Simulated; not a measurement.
## Geometry relaxation, with input and output: P2S3 (part 1 of 3)

The run: geometry relaxation of P2S3 (C2/m, 10 atoms in the cell). Method and program: DFT, PBEsol, plane waves, PAW.

The structure was built on a prototype by a generator. The run did not end well. Figures and captions count atoms from 1; the log counts them from 0 in places.

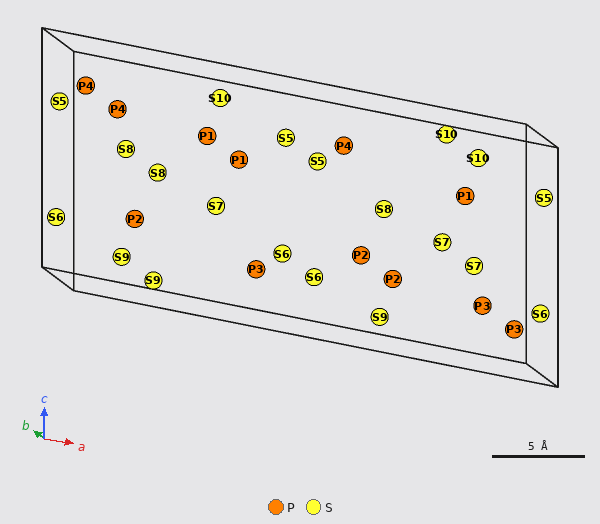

Fig. 1: The input geometry (ball-and-stick view of the cell 2 times as large as that of the calculation, set on its symmetry axes, seen slightly off an axis; atoms are numbered from 1 in the order of the input).

The input:
```yaml
crystal:
  lattice:
    - [14.01510987, -3.4780411, 0.0]
    - [14.01510987, 3.4780411, 0.0]
    - [-3.15928316, 0.0, 12.89693929]
  atoms:
    - { symbol: P, position: [0.3411617, 0.3411617, 0.68526966] }
    - { symbol: P, position: [0.6588383, 0.6588383, 0.31473034] }
    - { symbol: P, position: [0.9095256, 0.9095256, 0.205214] }
    - { symbol: P, position: [0.0904744, 0.0904744, 0.794786] }
    - { symbol: S, position: [0.50353087, 0.50353087, 0.74333591] }
    - { symbol: S, position: [0.49646913, 0.49646913, 0.25666409] }
    - { symbol: S, position: [0.82662894, 0.82662894, 0.43676984] }
    - { symbol: S, position: [0.17337106, 0.17337106, 0.56323016] }
    - { symbol: S, position: [0.16450498, 0.16450498, 0.10915408] }
    - { symbol: S, position: [0.83549502, 0.83549502, 0.89084592] }
kpoints:
  mp_grid: { grid: [4, 4, 2] }
hamiltonian:
  xc: pbesol
scf:
  occupations: { method: fermi_dirac, width: 0.03 }
relax:
  f_tol: 0.01
  cell: {}
  max_steps: 120
```

Hardware: 4 threads of Arm Neoverse V1, 24 GiB of memory available, shared host.

Launch command:
```bash
dft run input.yaml --threads 4 --pin off --max-ram 4608MiB --backend cpu --events-out ev --progress --plain --runs-dir out
```

Log:
```
basis.fft_grid_basis auto: the FFT boxes are laid along the combinations [[1, -1, 0], [0, 1, 0], [0, 0, 1]] of the cell's own vectors, 6.956, 14.440 and 13.278 Å long. The dense box has 48×100×90 points. Along the cell's own vectors, as sized, it would have 100×100×90, 2.08 times as many. Of the 4 symmetry operations that the crystal satisfies within crystal.symmetry.tolerance (time reversal apart; of a slab, those that keep its plane) the dense box along the cell's own vectors carries 4, and the one as laid loses 2 of those. basis.fft_grid_basis: typed keeps the cell's own vectors: state it where this run's energies or levels are differenced outside the engine with another run's, or held beside a run that keeps those vectors.
Engine: dft, aarch64-unknown-linux-gnu
Pseudopotentials: kind: paw
Pseudopotential: P, paw, valence charge 5, recommended cutoff 420 eV (normal), P.paw
Pseudopotential: S, paw, valence charge 6, recommended cutoff 420 eV (normal), S.paw
Functional definition: PBEsol
  exchange = pbesol_x
  correlation = pbesol_c
Crystal: 10 atoms, lattice volume = 1257.326 Å³
Basis set: ecut = 420 eV, 24567 PW (Γ), FFT grids on a1−a2, a2, a3, exchange–correlation on 96×200×180 points (8 copies of the dense FFT grid, shifted against one another)
Bands: 38, of which v1, the nominal top of the filled ones, is band 28 counted from 1 (27 counted from 0)
Symmetry: 4 space group operations
Space group: C2/m (ITA 12), of the structure as read, at distance tolerance 1.1e-4 Å
k-points: 14 of 32
Non-local potential: P, projectors of the file, l = 0: 2, l = 1: 2, l = 2: 2
Non-local potential: S, projectors of the file, l = 0: 2, l = 1: 2, l = 2: 2
PAW form: soft (Blöchl's): semilocal exchange-correlation on the pseudo side does not see the compensation charge
PAW frozen core: P, regenerated for the run's functional, and the local potential with it (the file was generated under x = pbe(κ = 0.804, μ = 0.2195149727645171), c = pbe(β = 0.06672455060314922))
PAW frozen core: S, regenerated for the run's functional, and the local potential with it (the file was generated under x = pbe(κ = 0.804, μ = 0.2195149727645171), c = pbe(β = 0.06672455060314922))
PAW one-centre angular grid: P, 110 points (default); XC on 64 Gauss nodes
PAW one-centre angular grid: S, 110 points (default); XC on 64 Gauss nodes
Initial density: superposition of atomic densities (neutral atoms: chi_scale 0, normalization atom), corrected by the library's trained network
Initial wavefunctions: pseudopotential atomic-orbital guess
Functional: x = pbesol(κ = 0.804, μ = 0.12345679012345678), c = pbesol(β = 0.046)
SCF iter   1: F=—  HF=-8230.924738 eV  |F-HF|=—  |Δ(HF+E_count)|=         —  Δρ=3.71e-2  dr2=8.32e1  ethr=1.77e-3  ⟨swp⟩=5.1  Hψ=1714  notcnv=0
preconditioner: auto → Resta (q_TF=auto, 1.624 Å⁻¹)  ε∞=4.7  [insulator: Δε(μ)=0.325 eV  Ē_g=4.067 eV  σ=0.030 eV  W_gap=0.99  n_scr=90 (ndim 8)  ℏωp=7.8 eV  f_vac=0.451  D(μ)=0.67/eV (n_scr^D=0)  ε∞_Penn≈4.7  vacuum switching on, ρ_ref=1.2e-3 e/Å³]
SCF iter   2: F=—  HF=-8288.583276 eV  |F-HF|=—  |Δ(HF+E_count)|=    5.77e1  Δρ=9.30e-2  dr2=5.45e2  ethr=1.77e-3  ⟨swp⟩=4.9  Hψ=2125  notcnv=0  recentre
SCF iter   3: F=—  HF=-8241.049997 eV  |F-HF|=—  |Δ(HF+E_count)|=    4.75e1  Δρ=6.09e-2  dr2=3.47e2  ethr=1.77e-3  ⟨swp⟩=5.0  Hψ=1628  notcnv=0
SCF iter   4: F=—  HF=-8234.855532 eV  |F-HF|=—  |Δ(HF+E_count)|=    6.19e0  Δρ=6.16e-2  dr2=2.33e2  ethr=1.77e-3  ⟨swp⟩=3.9  Hψ=1157  notcnv=0
SCF iter   5: F=—  HF=-8232.055386 eV  |F-HF|=—  |Δ(HF+E_count)|=    2.80e0  Δρ=5.71e-2  dr2=2.10e2  ethr=1.77e-3  ⟨swp⟩=8.4  Hψ=3572  notcnv=0  defer=16
automatic band count: the SCF goes on with 48 bands, as 38 were too few: the levels above may hold too much charge
SCF iter   6: F=—  HF=-8231.783106 eV  |F-HF|=—  |Δ(HF+E_count)|=   2.72e-1  Δρ=5.53e-2  dr2=1.94e2  ethr=1.77e-3  ⟨swp⟩=1.0  Hψ=784  notcnv=0  defer=16
SCF iter   7: F=—  HF=-8228.666361 eV  |F-HF|=—  |Δ(HF+E_count)|=    3.12e0  Δρ=3.57e-2  dr2=7.97e1  ethr=1.77e-3  ⟨swp⟩=1.0  Hψ=631  notcnv=0  defer=16
SCF iter   8: F=—  HF=-8228.051236 eV  |F-HF|=—  |Δ(HF+E_count)|=   6.15e-1  Δρ=2.03e-2  dr2=2.51e1  ethr=1.77e-3  ⟨swp⟩=1.9  Hψ=836  notcnv=0  defer=43
SCF iter   9: F=—  HF=-8228.001410 eV  |F-HF|=—  |Δ(HF+E_count)|=   4.98e-2  Δρ=2.22e-2  dr2=2.90e1  ethr=1.77e-3  ⟨swp⟩=1.7  Hψ=649  notcnv=0  defer=43
SCF iter  10: F=—  HF=-8227.589704 eV  |F-HF|=—  |Δ(HF+E_count)|=   4.12e-1  Δρ=7.16e-3  dr2=3.31e0  ethr=1.77e-3  ⟨swp⟩=1.0  Hψ=629  notcnv=0  defer=43
SCF iter  11: F=—  HF=-8227.568355 eV  |F-HF|=—  |Δ(HF+E_count)|=   2.13e-2  Δρ=7.26e-3  dr2=3.74e0  ethr=1.77e-3  ⟨swp⟩=2.0  Hψ=853  notcnv=0  defer=43
SCF iter  12: F=—  HF=-8227.570244 eV  |F-HF|=—  |Δ(HF+E_count)|=   1.89e-3  Δρ=6.72e-3  dr2=2.64e0  ethr=1.77e-3  ⟨swp⟩=1.0  Hψ=629  notcnv=0  defer=43
SCF iter  13: F=—  HF=-8227.551615 eV  |F-HF|=—  |Δ(HF+E_count)|=   1.86e-2  Δρ=4.76e-3  dr2=1.26e0  ethr=1.77e-3  ⟨swp⟩=1.0  Hψ=629  notcnv=0  defer=43
SCF iter  14: F=—  HF=-8227.552240 eV  |F-HF|=—  |Δ(HF+E_count)|=   6.24e-4  Δρ=4.56e-3  dr2=1.44e0  ethr=1.77e-3  ⟨swp⟩=1.0  Hψ=629  notcnv=0  defer=43
SCF iter  15: F=—  HF=-8227.540295 eV  |F-HF|=—  |Δ(HF+E_count)|=   1.19e-2  Δρ=2.30e-3  dr2=3.16e-1  ethr=1.77e-3  ⟨swp⟩=1.0  Hψ=629  notcnv=0  defer=43
SCF iter  16: F=—  HF=-8227.538091 eV  |F-HF|=—  |Δ(HF+E_count)|=   2.20e-3  Δρ=1.84e-3  dr2=2.01e-1  ethr=5.64e-4  ⟨swp⟩=1.0  Hψ=629  notcnv=0  defer=43
SCF iter  17: F=—  HF=-8227.536614 eV  |F-HF|=—  |Δ(HF+E_count)|=   1.48e-3  Δρ=9.19e-4  dr2=4.51e-2  ethr=3.60e-4  ⟨swp⟩=1.0  Hψ=629  notcnv=0  defer=43
SCF iter  18: F=—  HF=-8227.536571 eV  |F-HF|=—  |Δ(HF+E_count)|=   4.37e-5  Δρ=6.12e-4  dr2=2.07e-2  ethr=8.05e-5  ⟨swp⟩=1.0  Hψ=629  notcnv=0  defer=43
SCF iter  19: F=—  HF=-8227.536626 eV  |F-HF|=—  |Δ(HF+E_count)|=   5.51e-5  Δρ=5.30e-4  dr2=1.70e-2  ethr=3.69e-5  ⟨swp⟩=1.0  Hψ=629  notcnv=0  defer=43
SCF iter  20: F=—  HF=-8227.536538 eV  |F-HF|=—  |Δ(HF+E_count)|=   8.77e-5  Δρ=2.27e-4  dr2=2.86e-3  ethr=3.04e-5  ⟨swp⟩=1.0  Hψ=629  notcnv=0  defer=43
SCF iter  21: F=—  HF=-8227.536553 eV  |F-HF|=—  |Δ(HF+E_count)|=   1.48e-5  Δρ=1.09e-4  dr2=6.14e-4  ethr=5.10e-6  ⟨swp⟩=1.0  Hψ=629  notcnv=0  defer=43
SCF iter  22: F=—  HF=-8227.536562 eV  |F-HF|=—  |Δ(HF+E_count)|=   9.50e-6  Δρ=4.41e-5  dr2=1.06e-4  ethr=1.10e-6  ⟨swp⟩=1.0  Hψ=629  notcnv=0  defer=43
SCF iter  23: F=—  HF=-8227.536583 eV  |F-HF|=—  |Δ(HF+E_count)|=   2.03e-5  Δρ=1.08e-4  dr2=9.57e-4  ethr=1.89e-7  ⟨swp⟩=1.3  Hψ=633  notcnv=0  defer=43  recentre
SCF iter  24: F=—  HF=-8227.536572 eV  |F-HF|=—  |Δ(HF+E_count)|=   1.05e-5  Δρ=2.77e-5  dr2=4.48e-5  ethr=1.89e-7  ⟨swp⟩=1.0  Hψ=629  notcnv=0  defer=43
SCF iter  25: F=—  HF=-8227.536578 eV  |F-HF|=—  |Δ(HF+E_count)|=   6.02e-6  Δρ=1.18e-5  dr2=4.63e-6  ethr=7.99e-8  ⟨swp⟩=1.1  Hψ=674  notcnv=0  defer=43
SCF iter  26: F=—  HF=-8227.536579 eV  |F-HF|=—  |Δ(HF+E_count)|=   8.05e-7  Δρ=2.40e-5  dr2=3.62e-5  ethr=8.28e-9  ⟨swp⟩=1.4  Hψ=679  notcnv=0  defer=43  recentre
SCF iter  27: F=—  HF=-8227.536579 eV  |F-HF|=—  |Δ(HF+E_count)|=   5.00e-7  Δρ=2.30e-5  dr2=3.46e-5  ethr=8.28e-9  ⟨swp⟩=1.0  Hψ=629  notcnv=0  defer=43
SCF iter  28: F=—  HF=-8227.536579 eV  |F-HF|=—  |Δ(HF+E_count)|=   1.23e-7  Δρ=8.34e-6  dr2=3.77e-6  ethr=8.28e-9  ⟨swp⟩=1.0  Hψ=629  notcnv=0  defer=43
SCF iter  29: F=—  HF=-8227.536579 eV  |F-HF|=—  |Δ(HF+E_count)|=   1.88e-8  Δρ=4.66e-6  dr2=1.04e-6  ethr=6.73e-9  ⟨swp⟩=1.0  Hψ=629  notcnv=0  defer=43
SCF iter  30: F=—  HF=-8227.536579 eV  |F-HF|=—  |Δ(HF+E_count)|=   3.19e-9  Δρ=3.18e-6  dr2=4.19e-7  ethr=1.85e-9  ⟨swp⟩=1.0  Hψ=629  notcnv=0  defer=43
SCF iter  31: F=—  HF=-8227.536579 eV  |F-HF|=—  |Δ(HF+E_count)|=   7.77e-9  Δρ=2.63e-6  dr2=4.26e-7  ethr=7.48e-10  ⟨swp⟩=1.1  Hψ=642  notcnv=0  defer=43
SCF iter  32: F=—  HF=-8227.536579 eV  |F-HF|=—  |Δ(HF+E_count)|=   7.37e-9  Δρ=2.07e-6  dr2=2.20e-7  ethr=7.48e-10  ⟨swp⟩=1.0  Hψ=629  notcnv=0  defer=43
SCF iter  33: F=-8227.536579 eV  HF=-8227.536579 eV  |F-HF|=1.85e-8  |Δ(HF+E_count)|=   1.09e-8  Δρ=1.35e-6  dr2=5.52e-8  ethr=1.79e-10  ⟨swp⟩=2.2  Hψ=1770  notcnv=0
SCF 1 converged in 33 iterations: F = -8227.536579 eV  dr2 = 5.52e-8
  greatest PAW one-centre occupation: 0.876 electrons in one spin orbital (limit 2), on the S atom at site 9 (counted from 0), in its partial waves of l = 0
relax step   1: F+E_penalty+E_count = -8227.53657932 eV  Δ(F+E_penalty+E_count) = +0.000e0 eV  max|allowed force component| = 3.070e-1 eV/Å  Δτ_max = 0.0000 Å  P = -1.521 GPa  Ω = 1257.326 Å³  (33 SCF iters, dr2 threshold 1.00e-7 eV, accepted)
Crystal: 10 atoms, lattice volume = 1150.460 Å³
Basis set: ecut = 420 eV, 22505 PW (Γ), FFT grids on a1−a2, a2, a3, exchange–correlation on 96×200×180 points (8 copies of the dense FFT grid, shifted against one another)
Bands: 48, of which v1, the nominal top of the filled ones, is band 28 counted from 1 (27 counted from 0)
Initial density: handed on by an earlier stage of this run
Initial wavefunctions: those handed on with the density
SCF iter   1: F=—  HF=-8228.873764 eV  |F-HF|=—  |Δ(HF+E_count)|=         —  Δρ=8.70e-3  dr2=3.74e0  ethr=3.10e-3  ⟨swp⟩=6.6  Hψ=2388  notcnv=0
preconditioner: auto → LDOS  [metal: Δε(μ)=0.005 eV  Ē_g=6.432 eV  σ=0.030 eV  W_gap=0.04  n_scr=82 (ndim 8)  ℏωp=8.2 eV  f_vac=0.419  D(μ)=31.99/eV (n_scr^D=220)  β→1.0]
SCF iter   2: F=—  HF=-8229.117202 eV  |F-HF|=—  |Δ(HF+E_count)|=   2.43e-1  Δρ=1.80e-2  dr2=1.67e1  ethr=3.10e-3  ⟨swp⟩=2.0  Hψ=841  notcnv=0  defer=43  recentre
SCF iter   3: F=—  HF=-8228.828652 eV  |F-HF|=—  |Δ(HF+E_count)|=   2.89e-1  Δρ=6.17e-3  dr2=1.98e0  ethr=3.10e-3  ⟨swp⟩=2.0  Hψ=685  notcnv=0  defer=43
SCF iter   4: F=—  HF=-8228.797786 eV  |F-HF|=—  |Δ(HF+E_count)|=   3.09e-2  Δρ=8.40e-4  dr2=1.90e-2  ethr=3.10e-3  ⟨swp⟩=1.0  Hψ=628  notcnv=0  defer=43
SCF iter   5: F=—  HF=-8228.797311 eV  |F-HF|=—  |Δ(HF+E_count)|=   4.75e-4  Δρ=9.14e-4  dr2=4.65e-2  ethr=3.40e-5  ⟨swp⟩=2.2  Hψ=1082  notcnv=0  defer=44
SCF iter   6: F=—  HF=-8228.796884 eV  |F-HF|=—  |Δ(HF+E_count)|=   4.27e-4  Δρ=2.20e-4  dr2=1.70e-3  ethr=3.40e-5  ⟨swp⟩=1.2  Hψ=631  notcnv=0  defer=44
SCF iter   7: F=—  HF=-8228.796895 eV  |F-HF|=—  |Δ(HF+E_count)|=   1.09e-5  Δρ=2.14e-4  dr2=2.39e-3  ethr=3.03e-6  ⟨swp⟩=1.9  Hψ=659  notcnv=0  defer=44
SCF iter   8: F=—  HF=-8228.796891 eV  |F-HF|=—  |Δ(HF+E_count)|=   4.20e-6  Δρ=1.47e-4  dr2=1.11e-3  ethr=3.03e-6  ⟨swp⟩=1.0  Hψ=628  notcnv=0  defer=44
SCF iter   9: F=—  HF=-8228.796883 eV  |F-HF|=—  |Δ(HF+E_count)|=   8.09e-6  Δρ=6.72e-5  dr2=2.35e-4  ethr=1.98e-6  ⟨swp⟩=1.0  Hψ=628  notcnv=0  defer=44
SCF iter  10: F=—  HF=-8228.796828 eV  |F-HF|=—  |Δ(HF+E_count)|=   5.51e-5  Δρ=4.55e-5  dr2=1.19e-4  ethr=4.20e-7  ⟨swp⟩=1.0  Hψ=672  notcnv=0  defer=44
SCF iter  11: F=—  HF=-8228.796829 eV  |F-HF|=—  |Δ(HF+E_count)|=   1.87e-6  Δρ=1.78e-5  dr2=1.87e-5  ethr=2.13e-7  ⟨swp⟩=1.1  Hψ=629  notcnv=0  defer=44
SCF iter  12: F=—  HF=-8228.796831 eV  |F-HF|=—  |Δ(HF+E_count)|=   1.09e-6  Δρ=1.24e-5  dr2=7.45e-6  ethr=3.33e-8  ⟨swp⟩=1.6  Hψ=806  notcnv=0  defer=44
SCF iter  13: F=—  HF=-8228.796831 eV  |F-HF|=—  |Δ(HF+E_count)|=   7.97e-8  Δρ=5.11e-6  dr2=1.09e-6  ethr=1.33e-8  ⟨swp⟩=1.0  Hψ=628  notcnv=0  defer=44
SCF iter  14: F=-8228.796830 eV  HF=-8228.796831 eV  |F-HF|=1.18e-7  |Δ(HF+E_count)|=   7.04e-9  Δρ=1.69e-6  dr2=1.41e-7  ethr=1.79e-9  ⟨swp⟩=4.0  Hψ=1748  notcnv=0
SCF 2 converged in 14 iterations: F = -8228.796830 eV  dr2 = 1.41e-7
relax step   2: F+E_penalty+E_count = -8228.79683040 eV  Δ(F+E_penalty+E_count) = -1.260e0 eV  max|allowed force component| = 3.947e-1 eV/Å  Δτ_max = 0.0718 Å  P = -1.910 GPa  Ω = 1150.460 Å³  energy of the carried Pulay correction = +9.793e-4 eV  (14 SCF iters, dr2 threshold 1.00e-6 eV, accepted)
[... from here on the SCF iterations and repeated set-up lines of each step are left out, up to the last step ...]
SCF 3 converged in 13 iterations: F = -8231.312595 eV  dr2 = 4.31e-7
relax step   3: F+E_penalty+E_count = -8231.31259499 eV  Δ(F+E_penalty+E_count) = -2.516e0 eV  max|allowed force component| = 5.762e-1 eV/Å  Δτ_max = 0.1117 Å  P = -2.712 GPa  Ω = 994.435 Å³  energy of the carried Pulay correction = +2.577e-3 eV  (13 SCF iters, dr2 threshold 1.00e-6 eV, accepted)
SCF 4 converged in 11 iterations: F = -8234.448552 eV  dr2 = 9.87e-7
relax step   4: F+E_penalty+E_count = -8234.44855186 eV  Δ(F+E_penalty+E_count) = -3.136e0 eV  max|allowed force component| = 7.782e-1 eV/Å  Δτ_max = 0.1317 Å  P = -3.733 GPa  Ω = 859.006 Å³  energy of the carried Pulay correction = +4.155e-3 eV  (11 SCF iters, dr2 threshold 1.00e-6 eV, accepted)
SCF 5 converged in 11 iterations: F = -8238.212242 eV  dr2 = 2.08e-7
relax step   5: F+E_penalty+E_count = -8238.21224207 eV  Δ(F+E_penalty+E_count) = -3.764e0 eV  max|allowed force component| = 9.628e-1 eV/Å  Δτ_max = 0.1444 Å  P = -4.953 GPa  Ω = 742.253 Å³  energy of the carried Pulay correction = +5.686e-3 eV  (11 SCF iters, dr2 threshold 1.00e-6 eV, accepted)
SCF 6 converged in 10 iterations: F = -8242.532136 eV  dr2 = 8.62e-7
relax step   6: F+E_penalty+E_count = -8242.53213626 eV  Δ(F+E_penalty+E_count) = -4.320e0 eV  max|allowed force component| = 1.100e0 eV/Å  Δτ_max = 0.1437 Å  P = -6.309 GPa  Ω = 641.499 Å³  energy of the carried Pulay correction = +7.153e-3 eV  (10 SCF iters, dr2 threshold 1.00e-6 eV, accepted)
SCF 7 converged in 10 iterations: F = -8247.293535 eV  dr2 = 9.21e-7
relax step   7: F+E_penalty+E_count = -8247.29353523 eV  Δ(F+E_penalty+E_count) = -4.761e0 eV  max|allowed force component| = 1.176e0 eV/Å  Δτ_max = 0.1350 Å  P = -7.674 GPa  Ω = 553.634 Å³  energy of the carried Pulay correction = +8.555e-3 eV  (10 SCF iters, dr2 threshold 1.00e-6 eV, accepted)
SCF 8 converged in 8 iterations: F = -8252.233530 eV  dr2 = 8.06e-7
relax step   8: F+E_penalty+E_count = -8252.23353037 eV  Δ(F+E_penalty+E_count) = -4.940e0 eV  max|allowed force component| = 1.125e0 eV/Å  Δτ_max = 0.1228 Å  P = -8.713 GPa  Ω = 476.692 Å³  energy of the carried Pulay correction = +9.880e-3 eV  (8 SCF iters, dr2 threshold 1.00e-6 eV, accepted)
SCF 9 converged in 8 iterations: F = -8256.762345 eV  dr2 = 2.60e-7
relax step   9: F+E_penalty+E_count = -8256.76234477 eV  Δ(F+E_penalty+E_count) = -4.529e0 eV  max|allowed force component| = 1.085e0 eV/Å  Δτ_max = 0.0988 Å  P = -8.935 GPa  Ω = 409.970 Å³  energy of the carried Pulay correction = +1.110e-2 eV  (8 SCF iters, dr2 threshold 1.00e-6 eV, accepted)
SCF 10 converged in 8 iterations: F = -8260.784062 eV  dr2 = 7.82e-7
relax step  10: F+E_penalty+E_count = -8260.78406228 eV  Δ(F+E_penalty+E_count) = -4.022e0 eV  max|allowed force component| = 1.366e0 eV/Å  Δτ_max = 0.1185 Å  P = -7.852 GPa  Ω = 350.193 Å³  energy of the carried Pulay correction = +1.223e-2 eV  (8 SCF iters, dr2 threshold 1.00e-6 eV, accepted)
SCF 11 converged in 11 iterations: F = -8264.315910 eV  dr2 = 1.85e-7
relax step  11: F+E_penalty+E_count = -8264.31590952 eV  Δ(F+E_penalty+E_count) = -3.532e0 eV  max|allowed force component| = 1.769e0 eV/Å  Δτ_max = 0.1956 Å  P = -6.153 GPa  Ω = 301.001 Å³  energy of the carried Pulay correction = +1.318e-2 eV  (11 SCF iters, dr2 threshold 1.00e-6 eV, accepted)
SCF 12 converged in 9 iterations: F = -8266.365721 eV  dr2 = 4.81e-7
```

Run time: the PBEsol relaxation behind this (10 atoms in its input) was stopped at its time limit after 5.7 min of wall time on 4 threads of Arm Neoverse V1. The machine was shared, and the program was a development build.
